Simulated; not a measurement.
```sh
dft run in.yaml --threads 2 --pin off --events-out ev --progress --plain --max-ram 4352MiB
```

```yaml
crystal:
  periodic: [false, false, false]
  atoms:
    - {symbol: O, position_ang: [0.375187, 0.099696, -1.086786]}
    - {symbol: Si, position_ang: [-0.206018, 0.917346, 0.345256]}
    - {symbol: F, position_ang: [-0.753436, -0.779101, -0.833406]}
    - {symbol: F, position_ang: [0.419793, -0.018741, 1.483195]}
basis:
  gaussian: {orbitals: def2-TZVPP}
hamiltonian: {xc: pbe, dispersion: d4}
```

What structure does this define?

The molecule is SiOF2. The point group is C1. Coordination: 1 O bent; 1 Si bent.

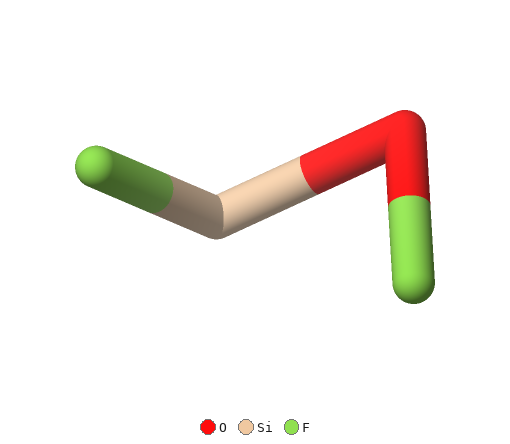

The PBE-D4/def2-TZVPP run behind this (4 atoms in its input) took 1.1 s (wall time) on 2 threads of Arm Neoverse V1. The host was shared, and the program was a development build.
